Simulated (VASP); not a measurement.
Li$_{4}$ZrO$_{3}$: geometry relaxation (part 1 of 7)

The run: geometry relaxation of Li$_{4}$ZrO$_{3}$ (P4/mmm, 8 atoms in the cell). Method and program: Kohn-Sham DFT of a periodic cell, PBE, VASP PAW PBE potentials, recommended, no spin polarisation (VASP 6.6.1).

The structure was built on a prototype by a generator; it need not be a known phase. The run did not end well.

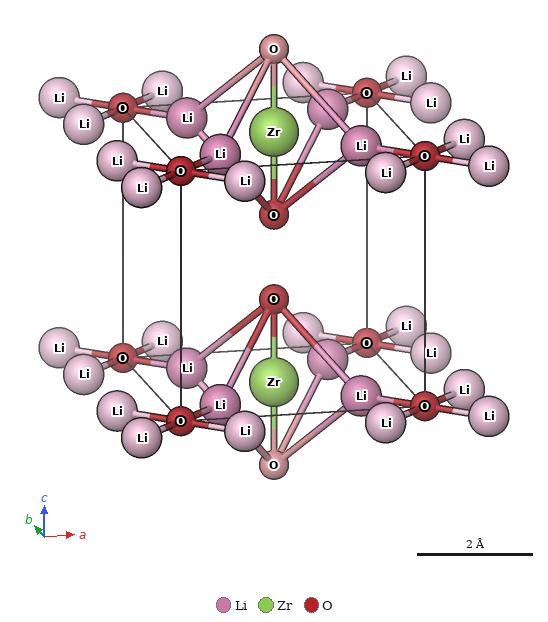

*The input geometry (ball-and-stick view of the cell of the calculation, seen slightly off an axis; neighbours outside the cell are drawn fainter).*

## INCAR
```
SYSTEM = Li4ZrO3
  PREC = Normal
  ENCUT = 520
  EDIFF = 1E-4
  ISMEAR = 0
  SIGMA = 0.15
  LREAL = .False.
  LASPH = .True.
  NELM = 60
  ALGO = Fast
  ISIF = 3
  LWAVE = .False.
  LCHARG = .False.
  GGA = PE
  IBRION = 2
  NSW = 24
  EDIFFG = -0.08
```

## KPOINTS
```
regular mesh
0
Gamma
  3 3 3
  0 0 0
```

## POSCAR
```
Li4ZrO3
1.0
    4.3985906500      0.0000000000      0.0000000000
    0.0000000000      4.3985906500      0.0000000000
    0.0000000000      0.0000000000      4.5427130000
Li Zr O
4 1 3
Direct
    0.2114339000      0.2114339000      0.0000000000
    0.7885661000      0.7885661000      0.0000000000
    0.7885661000      0.2114339000      0.0000000000
    0.2114339000      0.7885661000      0.0000000000
    0.5000000000      0.5000000000      0.0000000000
    0.0000000000      0.0000000000      0.0000000000
    0.5000000000      0.5000000000      0.6691605300
    0.5000000000      0.5000000000      0.3308394700
```

Launched with:
```bash
cat potpaw_PBE.64/Li_sv/POTCAR potpaw_PBE.64/Zr_sv/POTCAR potpaw_PBE.64/O/POTCAR > POTCAR
mpirun -np 1 vasp_std > vasp.out
```

## OSZICAR
```
N       E                     dE             d eps       ncg     rms          rms(c)
DAV:   1     0.458207477246E+03    0.45821E+03   -0.22596E+04   312   0.174E+03
DAV:   2     0.305580607455E+02   -0.42765E+03   -0.41914E+03   366   0.478E+02
DAV:   3    -0.175765894645E+02   -0.48135E+02   -0.47641E+02   614   0.126E+02
DAV:   4    -0.205039614505E+02   -0.29274E+01   -0.29202E+01   504   0.346E+01
DAV:   5    -0.207225960271E+02   -0.21863E+00   -0.21853E+00   520   0.633E+00    0.840E+01
RMM:   6    -0.948890171406E+01    0.11234E+02   -0.29326E+01   317   0.269E+01    0.432E+01
RMM:   7    -0.950400424604E+01   -0.15103E-01   -0.16316E+01   372   0.160E+01    0.163E+01
RMM:   8    -0.910114883348E+01    0.40286E+00   -0.34339E+00   397   0.100E+01    0.540E+00
RMM:   9    -0.916901725480E+01   -0.67868E-01   -0.87873E-01   452   0.525E+00    0.143E+00
RMM:  10    -0.917036836318E+01   -0.13511E-02   -0.36912E-01   463   0.335E+00    0.488E-01
RMM:  11    -0.919064473303E+01   -0.20276E-01   -0.17000E-01   479   0.242E+00    0.202E-01
RMM:  12    -0.920018746088E+01   -0.95427E-02   -0.97910E-02   486   0.186E+00    0.127E-01
RMM:  13    -0.920505822823E+01   -0.48708E-02   -0.58230E-02   488   0.154E+00    0.773E-02
RMM:  14    -0.920807132055E+01   -0.30131E-02   -0.39383E-02   429   0.136E+00    0.567E-02
RMM:  15    -0.921024348496E+01   -0.21722E-02   -0.30875E-02   393   0.125E+00    0.386E-02
RMM:  16    -0.921156106432E+01   -0.13176E-02   -0.22241E-02   380   0.118E+00    0.290E-02
RMM:  17    -0.921274931216E+01   -0.11882E-02   -0.21463E-02   370   0.114E+00    0.342E-02
RMM:  18    -0.921318385564E+01   -0.43454E-03   -0.13950E-02   351   0.109E+00    0.487E-02
RMM:  19    -0.921361551509E+01   -0.43166E-03   -0.14330E-02   336   0.106E+00    0.370E-02
RMM:  20    -0.921341558940E+01    0.19993E-03   -0.81288E-03   322   0.104E+00    0.415E-02
RMM:  21    -0.921335068594E+01    0.64903E-04   -0.98330E-03   285   0.102E+00    0.471E-02
RMM:  22    -0.921264660687E+01    0.70408E-03   -0.38500E-03   317   0.101E+00    0.449E-02
RMM:  23    -0.921217188336E+01    0.47472E-03   -0.65526E-03   295   0.100E+00    0.447E-02
RMM:  24    -0.921104159837E+01    0.11303E-02   -0.43132E-04   300   0.997E-01    0.447E-02
RMM:  25    -0.921021034250E+01    0.83126E-03   -0.39213E-03   279   0.992E-01    0.453E-02
RMM:  26    -0.920868567983E+01    0.15247E-02    0.25093E-03   269   0.991E-01    0.457E-02
RMM:  27    -0.920751198653E+01    0.11737E-02   -0.15883E-03   255   0.989E-01    0.478E-02
RMM:  28    -0.920559841487E+01    0.19136E-02    0.52243E-03   246   0.992E-01    0.473E-02
RMM:  29    -0.920407685631E+01    0.15216E-02    0.60867E-04   253   0.997E-01    0.487E-02
RMM:  30    -0.920177579488E+01    0.23011E-02    0.77169E-03   252   0.100E+00    0.475E-02
RMM:  31    -0.919988479485E+01    0.18910E-02    0.28435E-03   239   0.101E+00    0.488E-02
RMM:  32    -0.919718060404E+01    0.27042E-02    0.10198E-02   239   0.102E+00    0.487E-02
RMM:  33    -0.919489396539E+01    0.22866E-02    0.51234E-03   238   0.102E+00    0.503E-02
RMM:  34    -0.919175512703E+01    0.31388E-02    0.12750E-02   227   0.103E+00    0.510E-02
RMM:  35    -0.918902695356E+01    0.27282E-02    0.75929E-03   249   0.105E+00    0.529E-02
RMM:  36    -0.918541817958E+01    0.36088E-02    0.15381E-02   229   0.106E+00    0.545E-02
RMM:  37    -0.918218906643E+01    0.32291E-02    0.10395E-02   239   0.107E+00    0.573E-02
RMM:  38    -0.917806606112E+01    0.41230E-02    0.18148E-02   235   0.109E+00    0.606E-02
RMM:  39    -0.917426709170E+01    0.37990E-02    0.13557E-02   234   0.110E+00    0.641E-02
RMM:  40    -0.916956407970E+01    0.47030E-02    0.21218E-02   236   0.112E+00    0.688E-02
RMM:  41    -0.916511783350E+01    0.44462E-02    0.17118E-02   237   0.114E+00    0.735E-02
RMM:  42    -0.915976064537E+01    0.53572E-02    0.24627E-02   218   0.116E+00    0.797E-02
RMM:  43    -0.915456202402E+01    0.51986E-02    0.21273E-02   237   0.118E+00    0.849E-02
RMM:  44    -0.914846072026E+01    0.61013E-02    0.28460E-02   215   0.120E+00    0.923E-02
RMM:  45    -0.914239742462E+01    0.60633E-02    0.26048E-02   228   0.123E+00    0.985E-02
RMM:  46    -0.913544621192E+01    0.69512E-02    0.32783E-02   222   0.125E+00    0.107E-01
RMM:  47    -0.912838144643E+01    0.70648E-02    0.31619E-02   227   0.128E+00    0.114E-01
RMM:  48    -0.912044814947E+01    0.79333E-02    0.37778E-02   216   0.131E+00    0.122E-01
RMM:  49    -0.911222296369E+01    0.82252E-02    0.38057E-02   228   0.134E+00    0.130E-01
RMM:  50    -0.910315275284E+01    0.90702E-02    0.43573E-02   210   0.137E+00    0.140E-01
RMM:  51    -0.909358104319E+01    0.95717E-02    0.45565E-02   215   0.140E+00    0.148E-01
RMM:  52    -0.908319369364E+01    0.10387E-01    0.50282E-02   235   0.144E+00    0.158E-01
RMM:  53    -0.907205987448E+01    0.11134E-01    0.54279E-02   210   0.147E+00    0.166E-01
RMM:  54    -0.906013770679E+01    0.11922E-01    0.58138E-02   233   0.151E+00    0.177E-01
RMM:  55    -0.904718905122E+01    0.12949E-01    0.64384E-02   204   0.154E+00    0.186E-01
RMM:  56    -0.903345904849E+01    0.13730E-01    0.67469E-02   241   0.159E+00    0.199E-01
RMM:  57    -0.901839070760E+01    0.15068E-01    0.76241E-02   211   0.163E+00    0.209E-01
RMM:  58    -0.900255344505E+01    0.15837E-01    0.78448E-02   230   0.167E+00    0.219E-01
RMM:  59    -0.898500817619E+01    0.17545E-01    0.90114E-02   206   0.172E+00    0.229E-01
RMM:  60    -0.896668397722E+01    0.18324E-01    0.91499E-02   232   0.177E+00
   1 F= -.89666840E+01 E0= -.89666837E+01  d E =-.896668E+01
       N       E                     dE             d eps       ncg     rms          rms(c)
DAV:   1    -0.274137047778E+03   -0.26515E+03   -0.73270E+03   442   0.500E+02    0.337E+02
RMM:   2     0.245612567739E+02    0.29870E+03   -0.86084E+02   397   0.219E+02    0.192E+02
RMM:   3     0.231642445287E+02   -0.13970E+01   -0.25331E+02   453   0.940E+01    0.147E+02
RMM:   4     0.898997044089E+01   -0.14174E+02   -0.14167E+02   445   0.559E+01    0.779E+01
RMM:   5     0.841816365426E+01   -0.57181E+00   -0.54133E+01   474   0.295E+01    0.658E+01
RMM:   6     0.414541397388E+01   -0.42727E+01   -0.26442E+01   425   0.236E+01    0.156E+01
RMM:   7     0.387003194908E+01   -0.27538E+00   -0.91944E+00   478   0.130E+01    0.663E+00
RMM:   8     0.351371289405E+01   -0.35632E+00   -0.58658E+00   474   0.898E+00    0.317E+00
RMM:   9     0.313786583798E+01   -0.37585E+00   -0.38414E+00   500   0.609E+00    0.107E+00
RMM:  10     0.285017786590E+01   -0.28769E+00   -0.29335E+00   520   0.476E+00    0.881E-01
RMM:  11     0.251865350029E+01   -0.33152E+00   -0.30683E+00   493   0.425E+00    0.150E+00
RMM:  12     0.250499651488E+01   -0.13657E-01   -0.12941E+00   430   0.403E+00    0.719E-01
RMM:  13     0.237968647076E+01   -0.12531E+00   -0.13407E+00   434   0.342E+00    0.529E-01
RMM:  14     0.230108028139E+01   -0.78606E-01   -0.86314E-01   437   0.304E+00    0.500E-01
RMM:  15     0.222363660972E+01   -0.77444E-01   -0.84114E-01   442   0.287E+00    0.491E-01
RMM:  16     0.216605677528E+01   -0.57580E-01   -0.67701E-01   423   0.267E+00    0.315E-01
RMM:  17     0.209781789219E+01   -0.68239E-01   -0.68201E-01   400   0.250E+00    0.436E-01
RMM:  18     0.204273872310E+01   -0.55079E-01   -0.60223E-01   401   0.239E+00    0.449E-01
RMM:  19     0.198320163315E+01   -0.59537E-01   -0.61885E-01   373   0.229E+00    0.571E-01
RMM:  20     0.193116651058E+01   -0.52035E-01   -0.54626E-01   359   0.218E+00    0.671E-01
RMM:  21     0.187865947445E+01   -0.52507E-01   -0.52501E-01   349   0.210E+00    0.823E-01
RMM:  22     0.182903259662E+01   -0.49627E-01   -0.55442E-01   357   0.204E+00    0.936E-01
RMM:  23     0.177237581234E+01   -0.56657E-01   -0.59814E-01   348   0.196E+00    0.122E+00
RMM:  24     0.174452417259E+01   -0.27852E-01   -0.31876E-01   340   0.188E+00    0.132E+00
RMM:  25     0.169904261906E+01   -0.45482E-01   -0.30322E-01   321   0.183E+00    0.141E+00
RMM:  26     0.165407670370E+01   -0.44966E-01   -0.41925E-01   325   0.188E+00    0.154E+00
RMM:  27     0.161485895749E+01   -0.39218E-01   -0.39743E-01   324   0.181E+00    0.167E+00
RMM:  28     0.158063959601E+01   -0.34219E-01   -0.36015E-01   298   0.177E+00    0.176E+00
RMM:  29     0.154840520208E+01   -0.32234E-01   -0.33627E-01   311   0.174E+00    0.184E+00
RMM:  30     0.151688214901E+01   -0.31523E-01   -0.32845E-01   289   0.171E+00    0.192E+00
RMM:  31     0.148764364943E+01   -0.29238E-01   -0.30817E-01   301   0.170E+00    0.200E+00
RMM:  32     0.145832818692E+01   -0.29315E-01   -0.30658E-01   293   0.168E+00    0.208E+00
RMM:  33     0.143037446883E+01   -0.27954E-01   -0.29433E-01   283   0.166E+00    0.215E+00
RMM:  34     0.140529945370E+01   -0.25075E-01   -0.27128E-01   296   0.165E+00    0.223E+00
RMM:  35     0.138018638368E+01   -0.25113E-01   -0.27418E-01   293   0.163E+00    0.230E+00
RMM:  36     0.135846692840E+01   -0.21719E-01   -0.23443E-01   294   0.161E+00    0.237E+00
RMM:  37     0.134155470781E+01   -0.16912E-01   -0.21162E-01   299   0.159E+00    0.242E+00
RMM:  38     0.131731148530E+01   -0.24243E-01   -0.21132E-01   296   0.157E+00    0.251E+00
RMM:  39     0.130451427450E+01   -0.12797E-01   -0.18903E-01   293   0.155E+00    0.254E+00
RMM:  40     0.127922235006E+01   -0.25292E-01   -0.19810E-01   315   0.154E+00    0.265E+00
RMM:  41     0.126810190458E+01   -0.11120E-01   -0.17096E-01   285   0.152E+00    0.268E+00
RMM:  42     0.124751251144E+01   -0.20589E-01   -0.18185E-01   291   0.150E+00    0.276E+00
RMM:  43     0.123662411245E+01   -0.10888E-01   -0.15681E-01   295   0.148E+00    0.280E+00
RMM:  44     0.122077222279E+01   -0.15852E-01   -0.16483E-01   267   0.147E+00    0.286E+00
RMM:  45     0.120876734416E+01   -0.12005E-01   -0.14637E-01   275   0.145E+00    0.291E+00
RMM:  46     0.119675560111E+01   -0.12012E-01   -0.14873E-01   262   0.143E+00    0.295E+00
RMM:  47     0.118080019330E+01   -0.15955E-01   -0.14070E-01   309   0.143E+00    0.302E+00
RMM:  48     0.117282492909E+01   -0.79753E-02   -0.13312E-01   289   0.141E+00    0.305E+00
RMM:  49     0.116655358811E+01   -0.62713E-02   -0.12644E-01   294   0.139E+00    0.308E+00
RMM:  50     0.115518425072E+01   -0.11369E-01   -0.12625E-01   253   0.138E+00    0.312E+00
RMM:  51     0.114593488872E+01   -0.92494E-02   -0.11770E-01   269   0.137E+00    0.316E+00
RMM:  52     0.117767776277E+01    0.31743E-01   -0.85949E-02   368   0.138E+00    0.301E+00
RMM:  53     0.117754284664E+01   -0.13492E-03   -0.11388E-01   338   0.132E+00    0.298E+00
RMM:  54     0.116443483219E+01   -0.13108E-01   -0.92900E-02   290   0.129E+00    0.303E+00
RMM:  55     0.115732048452E+01   -0.71143E-02   -0.99135E-02   254   0.127E+00    0.305E+00
RMM:  56     0.114843340637E+01   -0.88871E-02   -0.90221E-02   262   0.126E+00    0.308E+00
RMM:  57     0.116112961182E+01    0.12696E-01   -0.77592E-02   338   0.126E+00    0.301E+00
RMM:  58     0.113891899978E+01   -0.22211E-01   -0.10017E-01   300   0.124E+00    0.310E+00
RMM:  59     0.113176614035E+01   -0.71529E-02   -0.75022E-02   263   0.123E+00    0.314E+00
RMM:  60     0.112260770806E+01   -0.91584E-02   -0.88026E-02   268   0.121E+00
   2 F= 0.11226077E+01 E0= 0.11562976E+01  d E =0.100893E+02
       N       E                     dE             d eps       ncg     rms          rms(c)
DAV:   1     0.342950215070E+04    0.34284E+04   -0.11509E+04   562   0.361E+02    0.293E+02
RMM:   2     0.359351792576E+04    0.16402E+03   -0.11119E+03   389   0.200E+02    0.160E+02
RMM:   3     0.363718427998E+04    0.43666E+02   -0.31112E+02   411   0.912E+01    0.111E+01
RMM:   4     0.363388084581E+04   -0.33034E+01   -0.77115E+01   425   0.334E+01    0.624E+00
RMM:   5     0.363474921123E+04    0.86837E+00   -0.22902E+01   393   0.169E+01    0.825E+00
RMM:   6     0.363591721659E+04    0.11680E+01   -0.10303E+01   403   0.722E+00    0.299E+00
RMM:   7     0.363609598302E+04    0.17877E+00   -0.25570E+00   396   0.558E+00    0.226E+00
RMM:   8     0.363572217380E+04   -0.37381E+00   -0.23714E+00   416   0.309E+00    0.260E+00
RMM:   9     0.363578582310E+04    0.63649E-01   -0.18180E+00   403   0.239E+00    0.109E+00
RMM:  10     0.363583776358E+04    0.51940E-01   -0.12235E+00   421   0.253E+00    0.942E-01
RMM:  11     0.363572666930E+04   -0.11109E+00   -0.53405E-01   415   0.136E+00    0.363E-01
RMM:  12     0.363568909917E+04   -0.37570E-01   -0.38287E-01   383   0.100E+00    0.439E-01
RMM:  13     0.363566308235E+04   -0.26017E-01   -0.31561E-01   390   0.112E+00    0.182E-01
RMM:  14     0.363562535658E+04   -0.37726E-01   -0.25376E-01   339   0.834E-01    0.200E-01
RMM:  15     0.363559654089E+04   -0.28816E-01   -0.26943E-01   378   0.876E-01    0.301E-01
RMM:  16     0.363557777787E+04   -0.18763E-01   -0.19737E-01   300   0.683E-01    0.738E-02
RMM:  17     0.363555529281E+04   -0.22485E-01   -0.19445E-01   300   0.637E-01    0.200E-01
RMM:  18     0.363553637927E+04   -0.18914E-01   -0.19882E-01   283   0.603E-01    0.218E-01
RMM:  19     0.363551774864E+04   -0.18631E-01   -0.20409E-01   278   0.566E-01    0.201E-01
RMM:  20     0.363549912622E+04   -0.18622E-01   -0.19478E-01   232   0.533E-01    0.221E-01
RMM:  21     0.363548048577E+04   -0.18640E-01   -0.19627E-01   230   0.519E-01    0.296E-01
RMM:  22     0.363546246893E+04   -0.18017E-01   -0.19547E-01   197   0.500E-01    0.288E-01
RMM:  23     0.363544380434E+04   -0.18665E-01   -0.19735E-01   259   0.492E-01    0.267E-01
RMM:  24     0.363542549495E+04   -0.18309E-01   -0.18859E-01   242   0.473E-01    0.249E-01
RMM:  25     0.363540726399E+04   -0.18231E-01   -0.18811E-01   279   0.468E-01    0.203E-01
RMM:  26     0.363538917558E+04   -0.18088E-01   -0.18146E-01   267   0.453E-01    0.155E-01
RMM:  27     0.363537267356E+04   -0.16502E-01   -0.16588E-01   272   0.443E-01    0.941E-02
RMM:  28     0.363535757403E+04   -0.15100E-01   -0.15106E-01   209   0.409E-01    0.937E-02
RMM:  29     0.363534347142E+04   -0.14103E-01   -0.14344E-01   261   0.404E-01    0.497E-02
RMM:  30     0.363533084918E+04   -0.12622E-01   -0.12684E-01   232   0.380E-01    0.449E-02
RMM:  31     0.363531958515E+04   -0.11264E-01   -0.11417E-01   172   0.358E-01    0.695E-02
RMM:  32     0.363530982511E+04   -0.97600E-02   -0.10008E-01   209   0.346E-01    0.818E-02
RMM:  33     0.363530112058E+04   -0.87045E-02   -0.89128E-02   179   0.329E-01    0.936E-02
RMM:  34     0.363529360659E+04   -0.75140E-02   -0.76859E-02   192   0.317E-01    0.979E-02
RMM:  35     0.363528709792E+04   -0.65087E-02   -0.66773E-02   160   0.304E-01    0.116E-01
RMM:  36     0.363528160371E+04   -0.54942E-02   -0.56848E-02   154   0.293E-01    0.129E-01
RMM:  37     0.363527683773E+04   -0.47660E-02   -0.49279E-02   173   0.284E-01    0.140E-01
RMM:  38     0.363527280935E+04   -0.40284E-02   -0.41809E-02   155   0.272E-01    0.150E-01
RMM:  39     0.363526931867E+04   -0.34907E-02   -0.36307E-02   146   0.263E-01    0.160E-01
RMM:  40     0.363526636796E+04   -0.29507E-02   -0.30782E-02   138   0.255E-01    0.169E-01
RMM:  41     0.363526381278E+04   -0.25552E-02   -0.26748E-02   128   0.249E-01    0.177E-01
RMM:  42     0.363526164937E+04   -0.21634E-02   -0.22774E-02   139   0.243E-01    0.184E-01
RMM:  43     0.363525976077E+04   -0.18886E-02   -0.19958E-02   127   0.236E-01    0.191E-01
RMM:  44     0.363525815013E+04   -0.16106E-02   -0.17128E-02   136   0.231E-01    0.197E-01
RMM:  45     0.363525673467E+04   -0.14155E-02   -0.15121E-02   128   0.225E-01    0.202E-01
RMM:  46     0.363525550527E+04   -0.12294E-02   -0.13178E-02   120   0.221E-01    0.205E-01
RMM:  47     0.363525444463E+04   -0.10606E-02   -0.11632E-02   120   0.217E-01    0.213E-01
RMM:  48     0.363525350632E+04   -0.93831E-03   -0.10339E-02   117   0.213E-01    0.217E-01
RMM:  49     0.363525267072E+04   -0.83560E-03   -0.92824E-03   121   0.211E-01    0.221E-01
RMM:  50     0.363525192591E+04   -0.74481E-03   -0.83237E-03   121   0.207E-01    0.225E-01
RMM:  51     0.363525125024E+04   -0.67567E-03   -0.76014E-03   116   0.204E-01    0.229E-01
RMM:  52     0.363525063232E+04   -0.61792E-03   -0.69605E-03   121   0.201E-01    0.231E-01
RMM:  53     0.363525006510E+04   -0.56722E-03   -0.63962E-03   117   0.198E-01    0.235E-01
RMM:  54     0.363524955190E+04   -0.51319E-03   -0.59039E-03   117   0.195E-01    0.238E-01
RMM:  55     0.363524907632E+04   -0.47558E-03   -0.55253E-03   110   0.193E-01    0.241E-01
RMM:  56     0.363524863655E+04   -0.43977E-03   -0.51545E-03   109   0.191E-01    0.244E-01
RMM:  57     0.363524821448E+04   -0.42207E-03   -0.49201E-03   109   0.189E-01    0.245E-01
RMM:  58     0.363524782560E+04   -0.38887E-03   -0.45899E-03   110   0.187E-01    0.248E-01
RMM:  59     0.363524745777E+04   -0.36783E-03   -0.44070E-03   110   0.185E-01    0.250E-01
RMM:  60     0.363524710990E+04   -0.34787E-03   -0.41811E-03   108   0.183E-01
   3 F= 0.36352471E+04 E0= 0.36352799E+04  d E =0.364421E+04
       N       E                     dE             d eps       ncg     rms          rms(c)
DAV:   1     0.523361900023E+05    0.48701E+05   -0.80960E+02   478   0.276E+02    0.222E+02
RMM:   2     0.530776512598E+05    0.74146E+03   -0.18581E+02   412   0.464E+01    0.120E+02
RMM:   3     0.534245285520E+05    0.34688E+03   -0.10787E+01   443   0.338E+01    0.105E+01
RMM:   4     0.534684774040E+05    0.43949E+02   -0.18521E+00   502   0.133E+01    0.792E+00
RMM:   5     0.535977897709E+05    0.12931E+03    0.32848E+01   526   0.277E+01    0.341E+00
RMM:   6     0.536067935530E+05    0.90038E+01    0.80378E+00   560   0.206E+01    0.181E+00
RMM:   7     0.536172228746E+05    0.10429E+02    0.33487E+01   553   0.226E+01    0.104E+00
RMM:   8     0.536172265062E+05    0.36316E-02    0.33651E+00   566   0.207E+01    0.858E-01
RMM:   9     0.536179276133E+05    0.70111E+00    0.13819E+01   554   0.203E+01    0.461E-01
RMM:  10     0.536174528578E+05   -0.47476E+00   -0.34293E+00   560   0.195E+01    0.247E-01
RMM:  11     0.536172763155E+05   -0.17654E+00   -0.12112E+00   558   0.188E+01    0.195E-01
RMM:  12     0.536168931103E+05   -0.38321E+00   -0.26939E+00   558   0.184E+01    0.952E-02
RMM:  13     0.536167253340E+05   -0.16778E+00   -0.15747E+00   558   0.180E+01    0.826E-02
RMM:  14     0.536164268413E+05   -0.29849E+00   -0.29185E+00   553   0.176E+01    0.671E-02
RMM:  15     0.536162799484E+05   -0.14689E+00   -0.14486E+00   551   0.173E+01    0.577E-02
RMM:  16     0.536160520296E+05   -0.22792E+00   -0.23233E+00   551   0.169E+01    0.381E-02
RMM:  17     0.536158507013E+05   -0.20133E+00   -0.20188E+00   552   0.166E+01    0.490E-02
RMM:  18     0.536156861027E+05   -0.16460E+00   -0.16805E+00   551   0.163E+01    0.404E-02
RMM:  19     0.536155306953E+05   -0.15541E+00   -0.15564E+00   539   0.161E+01    0.550E-02
RMM:  20     0.536155656981E+05    0.35003E-01    0.40574E-01   545   0.160E+01    0.961E-02
RMM:  21     0.536154277500E+05   -0.13795E+00   -0.13743E+00   551   0.158E+01    0.120E-01
```

Run time: the PBE cell relaxation behind this (8 atoms in its input) lasted 8.3 min of wall time on one MPI rank of Intel Xeon 6975P-C (Granite Rapids). The host was shared, so the time is rough.
